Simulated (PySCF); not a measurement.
**Run report: N$_{2}$ (charge +1), geometry relaxation**

System: N$_{2}$, charge +1, multiplicity 2.
Method: B3LYP/6-31G*, UKS (PySCF 2.14.0).

The atoms were displaced at random from an optimised geometry. The geometry is that of the parent species in another charge or spin state. Figures and captions count atoms from 1; the log counts them from 0 in places.

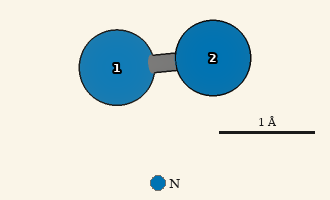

The structure as given in the input (ball-and-stick view, seen at a tilt; atoms are numbered from 1 in the order of the input). Bond lengths as drawn: N–N 1.09 Å.

**Input (job.py)**
```python
import numpy
from pyscf import gto, dft, symm
from pyscf.hessian import thermo
from pyscf.geomopt.geometric_solver import kernel as optimise

molecule = gto.M(
    atom=[
    ('N', (0.465430, -0.143659, 0.269429)),
    ('N', (-0.434707, 0.197981, -0.235056)),
],
    verbose=3,
    charge=1,
    max_memory=1860,
    basis='6-31g*',
    spin=1,
)

myscf = dft.UKS(molecule)
myscf.xc = 'b3lyp'
myscf.conv_tol = 1e-10
myscf.grids.level = 4
myscf = myscf.newton()
converged, mol_eq = optimise(myscf, maxsteps=80)
print('converged:', converged)
print(mol_eq.tostring())

myscf.reset(mol_eq)
molecule = mol_eq
myscf.kernel()
etot = myscf.e_tot
print('Final energy', etot)
hess = myscf.Hessian().kernel()
modes = thermo.harmonic_analysis(molecule, hess)
print('frequencies (1/cm)', numpy.round(modes['freq_wavenumber'], 1))
symm.geom.TOLERANCE = 1e-3  # for the symmetry number
th = thermo.thermo(myscf, modes['freq_au'], 298.15, 101325)
thermo.dump_thermo(molecule, th)
```

Hardware: 1 thread of AMD EPYC (Zen 3), 16 GiB of memory available, shared host.

Run as:
```bash
OMP_NUM_THREADS=1 python job.py
```

**What the program printed**
```
#|     Arguments passed to driver run_optimizer():      |#
customengine              <pyscf.geomopt.geometric_solver.PySCFEngine object>
maxiter                   80
----------------------------------------------------------
Custom engine selected.
Bonds will be generated from interatomic distances less than 1.20 times sum of covalent radii
6 internal coordinates being used (instead of 6 Cartesians)
Internal coordinate system (atoms numbered from 1):
Distance 1-2
Translation-X 1-2
Translation-Y 1-2
Translation-Z 1-2
Rotation-A 1-2
Rotation-B 1-2
Rotation-C 1-2
<class 'geometric.internal.Distance'> : 1
<class 'geometric.internal.TranslationX'> : 1
<class 'geometric.internal.TranslationY'> : 1
<class 'geometric.internal.TranslationZ'> : 1
<class 'geometric.internal.RotationA'> : 1
<class 'geometric.internal.RotationB'> : 1
<class 'geometric.internal.RotationC'> : 1
> ===== Optimization Info: ====
> Job type: Energy minimization
> Maximum number of optimization cycles: 80
> Initial / maximum trust radius (Angstrom): 0.100 / 0.300
> Convergence Criteria:
> Will converge when all 5 criteria are reached:
>  |Delta-E| < 1.00e-06
>  RMS-Grad  < 3.00e-04
>  Max-Grad  < 4.50e-04
>  RMS-Disp  < 1.20e-03
>  Max-Disp  < 1.80e-03
> === End Optimization Info ===

Geometry optimization cycle 1
Cartesian coordinates (Angstrom)
 Atom        New coordinates             dX        dY        dZ
   N   0.465430  -0.143659   0.269429    0.000000  0.000000  0.000000
   N  -0.434707   0.197981  -0.235056    0.000000  0.000000  0.000000

WARN: Mole.unit (angstrom) is changed to Bohr

WARN: HOMO -0.393539513579549 >= LUMO -0.393539513579549

converged SCF energy = -108.941222076568  <S^2> = 0.75325831  2S+1 = 2.0032557
--------------- SecondOrderUKS_Scanner gradients ---------------
         x                y                z
0 N    -0.0764917908     0.0290283290    -0.0428711068
1 N     0.0764917908    -0.0290283290     0.0428711068
----------------------------------------------
cycle 1: E = -108.941222077  dE = -108.941  norm(grad) = 0.130626
Step    0 : Gradient = 9.237e-02/9.237e-02 (rms/max) Energy = -108.9412220766
Hessian Eigenvalues: 5.00000e-02 5.00000e-02 5.00000e-02 ... 5.00000e-02 5.00000e-02 1.90553e+00

Geometry optimization cycle 2
Cartesian coordinates (Angstrom)
 Atom        New coordinates             dX        dY        dZ
   N   0.476064  -0.147611   0.275413    0.010634 -0.003952  0.005984
   N  -0.445341   0.201933  -0.241040   -0.010634  0.003952 -0.005984
converged SCF energy = -108.943696506293  <S^2> = 0.75352625  2S+1 = 2.0035231
--------------- SecondOrderUKS_Scanner gradients ---------------
         x                y                z
0 N    -0.0101109074     0.0038320890    -0.0056680063
1 N     0.0101109074    -0.0038320890     0.0056680063
----------------------------------------------
cycle 2: E = -108.943696506  dE = -0.00247443  norm(grad) = 0.0172651
Step    1 : Displace = 1.283e-02/1.283e-02 (rms/max) Trust = 1.000e-01 (=) Grad = 1.221e-02/1.221e-02 (rms/max) E (change) = -108.9436965063 (-2.474e-03) Quality = 1.105
Hessian Eigenvalues: 5.00000e-02 5.00000e-02 5.00000e-02 ... 5.00000e-02 5.00000e-02 1.65367e+00

Geometry optimization cycle 3
Cartesian coordinates (Angstrom)
 Atom        New coordinates             dX        dY        dZ
   N   0.477699  -0.148130   0.276351    0.001635 -0.000520  0.000939
   N  -0.446976   0.202452  -0.241978   -0.001635  0.000520 -0.000939
converged SCF energy = -108.943746036299  <S^2> = 0.75356914  2S+1 = 2.003566
--------------- SecondOrderUKS_Scanner gradients ---------------
         x                y                z
0 N    -0.0010472741     0.0003935943    -0.0005877855
1 N     0.0010472741    -0.0003935943     0.0005877855
----------------------------------------------
cycle 3: E = -108.943746036  dE = -4.953e-05  norm(grad) = 0.00178728
Step    2 : Displace = 1.953e-03/1.953e-03 (rms/max) Trust = 1.414e-01 (+) Grad = 1.264e-03/1.264e-03 (rms/max) E (change) = -108.9437460363 (-4.953e-05) Quality = 1.099
Hessian Eigenvalues: 4.99984e-02 5.00000e-02 5.00000e-02 ... 5.00000e-02 5.00000e-02 1.48250e+00

Geometry optimization cycle 4
Cartesian coordinates (Angstrom)
 Atom        New coordinates             dX        dY        dZ
   N   0.477903  -0.148111   0.276486    0.000204  0.000019  0.000135
   N  -0.447180   0.202433  -0.242113   -0.000204 -0.000019 -0.000135
converged SCF energy = -108.943746583447  <S^2> = 0.75357409  2S+1 = 2.0035709
--------------- SecondOrderUKS_Scanner gradients ---------------
         x                y                z
0 N    -0.0000170057     0.0000028368    -0.0000102908
1 N     0.0000170057    -0.0000028368     0.0000102908
----------------------------------------------
cycle 4: E = -108.943746583  dE = -5.47148e-07  norm(grad) = 2.83951e-05
```

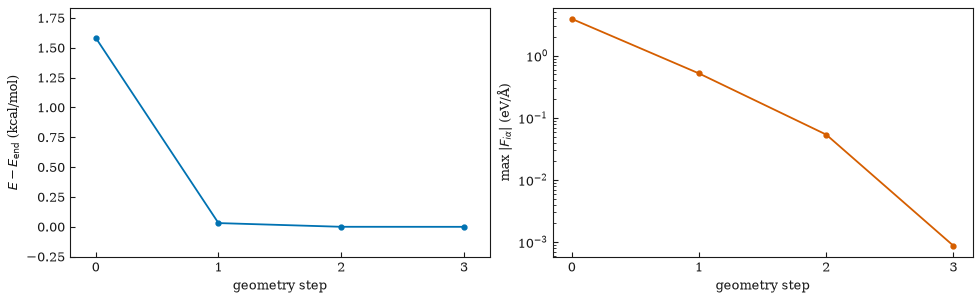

Progress of the relaxation, step by step (steps are counted from 0).

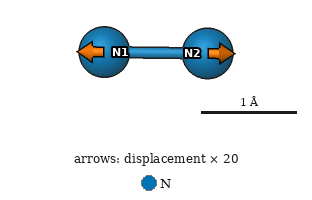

The starting structure with the displacements as orange arrows, magnified 20 times (ball-and-stick view, seen at a tilt). The two geometries are laid on each other by the best rigid fit. The energy falls by 1.58 kcal/mol in 3 geometry steps. Largest force component: 3.9 eV/Å at the start, 0.00087 eV/Å at the end. The largest moves after the best rigid fit, 0.015 Å, are those of N1 and N2. Among the contacts that change: N1–N2 1.087 → 1.117 Å. (Atoms are counted from 1 in the order of the input.)

```
Step    3 : Displace = 2.256e-04/2.256e-04 (rms/max) Trust = 2.000e-01 (+) Grad = 2.008e-05/2.008e-05 (rms/max) E (change) = -108.9437465834 (-5.471e-07) Quality = 1.014
Hessian Eigenvalues: 4.99984e-02 5.00000e-02 5.00000e-02 ... 5.00000e-02 5.00000e-02 1.48250e+00
Converged! =D

converged: True
N           0.47790318       -0.14811125        0.27648624
N          -0.44718018        0.20243325       -0.24211324

WARN: HOMO -0.386383077740637 >= LUMO -0.386383077740638

converged SCF energy = -108.943746583446  <S^2> = 0.75357411  2S+1 = 2.0035709
Final energy -108.94374658344597
frequencies (1/cm) [2344.1]
temperature 298.1500 [K]
pressure 101325.00 [Pa]
Rotational constants [GHz] inf 57.83951 57.83951
Symmetry number 2
Zero-point energy (ZPE) 0.00534 [Eh]   14020.641 [J/mol]
                           tot       elec      trans        rot        vib
Entropy [J/mol/K]       197.510      5.763    150.310     41.435      0.001
Cv [J/mol/K]             20.799      0.000     12.472      8.314      0.013
Cp [J/mol/K]             29.114      0.000     20.786      8.314      0.013
Internal energy [J/mol]                      3718.434   2478.956  14020.984
Internal energy [Eh]   -108.93605  -108.94375
Enthalpy [J/mol]                             6197.391   2478.956  14020.984
Enthalpy [Eh]          -108.93510
Gibbs free energy [J/mol]                  -38617.619  -9874.895  14020.611
Gibbs free energy [Eh] -108.95753
```

**Trajectory as extended XYZ (Å, eV, eV/Å), 4 frames, from step=0 to step=3**
```
2
Properties=species:S:1:pos:R:3:forces:R:3 step=0 energy=-2964.44167
N     0.4654   -0.1437    0.2694    3.9334  -1.4927   2.2045
N    -0.4347    0.1980   -0.2351   -3.9334   1.4927  -2.2045
2
Properties=species:S:1:pos:R:3:forces:R:3 step=1 energy=-2964.50900
N     0.4761   -0.1476    0.2754    0.5199  -0.1971   0.2915
N    -0.4453    0.2019   -0.2410   -0.5199   0.1971  -0.2915
2
Properties=species:S:1:pos:R:3:forces:R:3 step=2 energy=-2964.51035
N     0.4777   -0.1481    0.2764    0.0539  -0.0202   0.0302
N    -0.4470    0.2025   -0.2420   -0.0539   0.0202  -0.0302
2
Properties=species:S:1:pos:R:3:forces:R:3 step=3 energy=-2964.51037
N     0.4779   -0.1481    0.2765    0.0009  -0.0001   0.0005
N    -0.4472    0.2024   -0.2421   -0.0009   0.0001  -0.0005
```

**Key numbers**

- outcome: converged
- total energy: −108.943747 hartree
- basis functions: 28
- ⟨S²⟩: 0.754
- zero-point energy: 0.005340 hartree
- wavenumbers, lowest and highest: 2344 cm⁻¹
- wall time: 14 s
- peak memory: 0.52 GiB

**Remarks**

The record of the run, not the program, notes: dipole of an ion depends on the origin.
